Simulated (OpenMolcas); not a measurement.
# As2: excited-state calculation (part 1 of 2)

As2, SMILES [As]#[As], computed with NEVPT2/ANO-R1, sfX2C (OpenMolcas 26.06).

The geometry comes from this level: PBE0-D4/def2-TZVP.

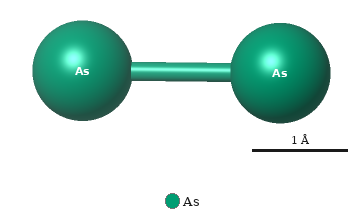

Fig. 1: The structure as given in the input (ball-and-stick view, seen on its broad side). Bond lengths as drawn: As–As 2.09 Å.

### Key numbers

| quantity | value |
| --- | --- |
| outcome | converged |
| total energy | −4518.384401 hartree |
| basis functions | 78 |
| hardware | 1 thread of Intel Xeon @ 2.50GHz (Skylake/Cascade Lake), 96 GiB of memory available, shared host |
| wall time | 16 s |
| peak memory | 0.16 GiB |

### The input
```
* As2 NEVPT2
>>> EXPORT MOLCAS_PRINT=2

&gateway
 coord=struct.xyz
 basis=ANO-R1
 group=NoSym
 ricd

&seward

&rasscf
 fileorb=$CurrDir/step2.RasOrb
 spin=1
 nactel=4 0 0
 inactive=31
 ras2=4
 ciroot=3 3 1
 orblisting=Nothing
 orbappear=Compact

&caspt2
 sc-nevpt2
 multistate=all
```

### File struct.xyz
```
2

As     0.000000     0.000000     0.002480
As     0.000000     0.000000     2.091490
```

Launched with:
```bash
export MOLCAS_MEM=1860
pymolcas step7.input > step7.log
```

### Log
```
--- Start Module: gateway ---

                                              &GATEWAY

                       available to each process: 1.9 GB of memory, 1 thread

++    Symmetry information:
      ---------------------

                    Character Table for C1

                             E
                    a        1  x, y, xy, Rz, z, xz, Ry, yz, Rx, I
--

++    Basis set information:
      ----------------------

      Basis set label: AS.ANO-R...5S4P3D1F.

      Electronic valence basis set:
      ------------------
      Associated Effective Charge  33.000000 au
      Associated Actual Charge     33.000000 au
      Nuclear Model: Finite nucleus - Gaussian distribution
        Gaussian exponent, Xi/bohr**(-2):  2.50420E+08

      Shell  nPrim  nBasis  Cartesian Spherical Contaminant
         s      21       5        X
         p      15       4        X
         d       9       3                 X
         f       6       1                 X
--

++    Molecular structure info:
      -------------------------

                    ************************************************
                    **** Cartesian Coordinates / bohr, angstrom ****
                    ************************************************

     Center  Label                x              y              z                     x              y              z
        1      AS1              0.000000       0.000000       0.004687              0.000000       0.000000       0.002480
        2      AS2              0.000000       0.000000       3.952343              0.000000       0.000000       2.091490
--

            Nuclear Potential Energy            275.85984858 au

--- Stop Module: gateway /rc=_RC_ALL_IS_WELL_ ---
--- Module gateway spent 4 seconds ---

--- Start Module: seward ---

                                              &SEWARD

                       available to each process: 1.9 GB of memory, 1 thread

               SEWARD will generate:
                  Multipole Moment integrals up to order  2
                  Kinetic Energy integrals
                  Nuclear Attraction integrals (finite nuclei - Gaussian type)
                  One-Electron Hamiltonian integrals
                  Velocity integrals
                  Relativistic X2C integrals
                  Orbital angular momentum around (  0.0000   0.0000   1.9785 )
                  Velocity quadrupole around (  0.0000   0.0000   1.9785 )
                  Atomic mean-field integrals
                  RI decomposed two-electron repulsion integrals stored Cholesky style
                   - acCD auxiliary basis
                   - CD Threshold:   1.00E-04

                   Integrals are discarded if absolute value <: 1.00E-14
                   Integral cutoff threshold is set to       <: 1.00E-16

            Nuclear Potential Energy            275.85984858 au

      Basis set specifications :
      Symmetry species         a
      Basis functions           78

--- Stop Module: seward /rc=_RC_ALL_IS_WELL_ ---
--- Module seward spent 5 seconds ---

--- Start Module: rasscf ---

                                              &RASSCF

                       available to each process: 1.9 GB of memory, 1 thread

      Header of the ONEINT file:
      --------------------------

      OrdInt status: non-squared

      Cartesian coordinates in angstrom:
      -----------------------------------------------------
      No.  Label        X            Y            Z
      -----------------------------------------------------
       1   AS1        0.00000000   0.00000000   0.00248000
       2   AS2        0.00000000   0.00000000   2.09149000
      -----------------------------------------------------
      Nuclear repulsion energy =  275.85984858

++    Wave function specifications:
      -----------------------------

      Number of closed shell electrons          62
      Number of electrons in active shells       4
      Max number of holes in RAS1 space          0
      Max nr of electrons in RAS3 space          0
      Number of inactive orbitals               31
      Number of active orbitals                  4
      Number of secondary orbitals              43
      Spin quantum number                      0.0
      State symmetry                             1
--

++    Orbital specifications:
      -----------------------

      Symmetry species                           1
                                                 a
      Frozen orbitals                            0
      Inactive orbitals                         31
      Active orbitals                            4
      RAS1 orbitals                              0
      RAS2 orbitals                              4
      RAS3 orbitals                              0
      Secondary orbitals                        43
      Deleted orbitals                           0
      Number of basis functions                 78
--

++    CI expansion specifications:
      ----------------------------

      Number of CSFs                            20
      Number of spin combinations               21
      Number of determinants                    36
      Number of root(s) required                 3
      Root chosen for geometry opt.              3
      CI roots used                              1     2     3
      weights                                0.333 0.333 0.333
      highest root included in the CI            3
      max. size of the explicit Hamiltonian     20
--

++    Optimization specifications:
      ----------------------------

      RASSCF algorithm: LK RI/DF
      Maximum number of macro iterations       200
      Maximum number of SX iterations          100
      Threshold for RASSCF energy            1.000E-08
      Threshold for max MO rotation          1.000E-01
      Threshold for max BLB element          1.000E-04
      Level shift parameter                  5.000E-01
      Make Quasi-Newton update
--

      The MO-coefficients are taken from the file:
      step2.RasOrb
      Title: RASSCF average (pseudo-natural) orbitals

      Total molecular charge    0.00

      ************************************************************************************************************************
      *                                            Wave function control section                                             *
      ************************************************************************************************************************

                                         RASSCF iterations: Energy and convergence statistics
                                         ----------------------------------------------------

          iter iter root      energy       change     param      element    value   shift minimum  type update hh:mm:ss
 Nr of preliminary CI iterations:   1
      Total energies have been shifted. Add                -4000.00 au
        1   1    2    0  -518.13076553    0.00E+00   4.46E-06   31  44 1 -2.93E-06   0.30   0.00    SX    NO    0:00:00
        2   1    2    0  -518.13076553   -1.50E-10   3.80E-06   31  37 1  1.32E-06   0.30   0.00    SX    NO    0:00:00
        3   1    2    0  -518.13076553    1.91E-11   3.26E-06   31  37 1  8.19E-07   0.30   0.00    SX    NO    0:00:00
        4   1    2    0  -518.13076553    1.82E-12   2.80E-06   31  33 1  5.44E-07   0.30   0.00    SX    NO    0:00:00
      Convergence after  4 iterations
        5   1    2    0  -518.13076553   -1.91E-11   2.80E-06   31  33 1  4.69E-07   0.30   0.00    SX    NO    0:00:00

      ************************************************************************************************************************
                                                      Wave function printout:
                       occupation of active orbitals, and spin coupling of open shells (u,d: Spin up or down)
      ************************************************************************************************************************

      Note: transformation to natural orbitals
      has been made, which may change the order of the CSFs.

      printout of CI-coefficients larger than  0.05 for root  1
      energy=   -4518.232169
      conf/sym  1111     Coeff  Weight
             1  2200  -0.93977 0.88316
             7  20ud  -0.06465 0.00418
             8  2002   0.18082 0.03269
             9  ud20   0.06466 0.00418
            10  udud  -0.14073 0.01981
            11  ud02  -0.06466 0.00418
            12  0220   0.18082 0.03269
            13  02ud   0.06465 0.00418
            15  uudd   0.07642 0.00584
            20  0022  -0.07667 0.00588

      printout of CI-coefficients larger than  0.05 for root  2
      energy=   -4518.089811
      conf/sym  1111     Coeff  Weight
             2  2ud0  -0.66840 0.44676
             3  2u0d  -0.19803 0.03921
             4  u2d0   0.19803 0.03921
             5  u20d  -0.66840 0.44676
            16  u02d   0.11357 0.01290
            19  0ud2   0.11357 0.01290

      printout of CI-coefficients larger than  0.05 for root  3
      energy=   -4518.070317
      conf/sym  1111     Coeff  Weight
             2  2ud0   0.70238 0.49334
             5  u20d  -0.70238 0.49334
            16  u02d  -0.07990 0.00638
            19  0ud2   0.07990 0.00638

      Natural orbitals and occupation numbers for root  1
      sym 1:   1.877284   1.877284   0.122716   0.122716

      Natural orbitals and occupation numbers for root  2
      sym 1:   1.471941   1.471941   0.528059   0.528059

      Natural orbitals and occupation numbers for root  3
      sym 1:   1.487225   1.487226   0.512774   0.512775

      ************************************************************************************************************************
      *                                                    Final results                                                     *
      ************************************************************************************************************************

++    Final optimization conditions:
      ------------------------------

      Average CI energy                           -4518.13076553
      RASSCF energy for state  3                  -4518.07031701
      Super-CI energy                                -0.00000000
      RASSCF energy change                           -0.00000000
      Max change in MO coefficients              -1.724E-06
      Max non-diagonal density matrix element     2.803E-06
      Maximum BLB matrix element                  4.687E-07
      (orbital pair  31,  33 in symmetry   1)
      Norm of electronic gradient            3.550E-02
--

      Final state energy(ies):
      ------------------------

::    RASSCF root number  1 Total energy:  -4518.23216858
::    RASSCF root number  2 Total energy:  -4518.08981100
::    RASSCF root number  3 Total energy:  -4518.07031701
      Von Neumann Entropy (Root   1) =  0.66562

      Mulliken population analysis for root number:  1
      -----------------------------------------------

++    Molecular charges:
      ------------------

      Mulliken charges per centre
      ---------------------------

                AS1     AS2
      Total   33.0000 33.0000

      N-E     -0.0000  0.0000

      Total electronic charge=   66.000000

      Total            charge=   -0.000000
--

      Expectation values of various properties for root number:  1
      -----------------------------------------------------------

++    Molecular properties:
      ---------------------

      Charge (e):
                      =   -0.0000
      Dipole Moment (debye):
      Origin of the operator (angstrom)=    0.0000    0.0000    1.0470
                   X= -6.8381E-06               Y= -3.5624E-07               Z=  7.1725E-08           Total=  6.8478E-06
      Quadrupole Moment (debye*angstrom):
      Origin of the operator (angstrom)=    0.0000    0.0000    1.0470
                  XX= -3.5797E+01              XY= -3.7513E-10              XZ=  2.9565E-09              YY= -3.5797E+01
                  YZ=  2.2041E-08              ZZ= -3.4554E+01
      In traceless form (debye*angstrom)
                  XX= -6.2140E-01              XY= -5.6270E-10              XZ=  4.4347E-09              YY= -6.2140E-01
                  YZ=  3.3062E-08              ZZ=  1.2428E+00
--

      LoProp population analysis for root number:  1
      -----------------------------------------------

++    LoProp analysis:
      ----------------

++    Static properties:
      ------------------

      LoProp Charges per center

                   AS1      AS2
      Nuclear     33.0000  33.0000
      Electronic -33.0000 -33.0000

      Total       -0.0000   0.0000
--

      Natural Bond Order analysis for root number:  1

++    Natural Bond Order analysis
      ---------------------------
      Based on LoProp computed density
      -------------------------------------------------------------------------------------
      Atom A       Atom B       Bond Order
        AS1          AS2            0.770
      -------------------------------------------------------------------------------------
      NBO located      1.540 electrons involved in    1 bonds.
      NBO located      1.008 non-bonded electrons on atom AS1
      NBO located      0.998 non-bonded electrons on atom AS1
      NBO located      0.999 non-bonded electrons on atom AS1
      NBO located      1.000 non-bonded electrons on atom AS1
      NBO located      1.000 non-bonded electrons on atom AS1
      NBO located      1.000 non-bonded electrons on atom AS1
      NBO located      1.000 non-bonded electrons on atom AS1
      NBO located      1.000 non-bonded electrons on atom AS1
      NBO located      1.000 non-bonded electrons on atom AS1
      NBO located      1.000 non-bonded electrons on atom AS1
      NBO located      1.000 non-bonded electrons on atom AS1
      NBO located      1.000 non-bonded electrons on atom AS1
      NBO located      1.000 non-bonded electrons on atom AS1
      NBO located      1.000 non-bonded electrons on atom AS1
      NBO located      1.008 non-bonded electrons on atom AS2
      NBO located      0.998 non-bonded electrons on atom AS2
      NBO located      0.999 non-bonded electrons on atom AS2
      NBO located      1.000 non-bonded electrons on atom AS2
      NBO located      1.000 non-bonded electrons on atom AS2
      NBO located      1.000 non-bonded electrons on atom AS2
      NBO located      1.000 non-bonded electrons on atom AS2
      NBO located      1.000 non-bonded electrons on atom AS2
      NBO located      1.000 non-bonded electrons on atom AS2
      NBO located      1.000 non-bonded electrons on atom AS2
      NBO located      1.000 non-bonded electrons on atom AS2
      NBO located      1.000 non-bonded electrons on atom AS2
      NBO located      1.000 non-bonded electrons on atom AS2
      NBO located      1.000 non-bonded electrons on atom AS2
      The remaining    4.188 electrons are to be considered as diffuse
--

--

      Von Neumann Entropy (Root   2) =  1.66553

      Mulliken population analysis for root number:  2
      -----------------------------------------------

++    Molecular charges:
      ------------------

      Mulliken charges per centre
      ---------------------------

                AS1     AS2
      Total   33.0000 33.0000

      N-E     -0.0000  0.0000

      Total electronic charge=   66.000000

      Total            charge=   -0.000000
--

      Expectation values of various properties for root number:  2
      -----------------------------------------------------------

++    Molecular properties:
      ---------------------

      Charge (e):
                      =   -0.0000
      Dipole Moment (debye):
      Origin of the operator (angstrom)=    0.0000    0.0000    1.0470
                   X= -1.4069E-05               Y= -2.3225E-06               Z=  7.3928E-08           Total=  1.4260E-05
      Quadrupole Moment (debye*angstrom):
      Origin of the operator (angstrom)=    0.0000    0.0000    1.0470
                  XX= -3.5604E+01              XY= -1.7578E-07              XZ=  1.4537E-09              YY= -3.5604E+01
                  YZ=  1.2969E-08              ZZ= -3.7785E+01
      In traceless form (debye*angstrom)
                  XX=  1.0907E+00              XY= -2.6367E-07              XZ=  2.1805E-09              YY=  1.0907E+00
                  YZ=  1.9453E-08              ZZ= -2.1813E+00
--

      LoProp population analysis for root number:  2
      -----------------------------------------------

++    LoProp analysis:
      ----------------

++    Static properties:
      ------------------

      LoProp Charges per center

                   AS1      AS2
      Nuclear     33.0000  33.0000
      Electronic -33.0000 -33.0000

      Total       -0.0000   0.0000
--
```
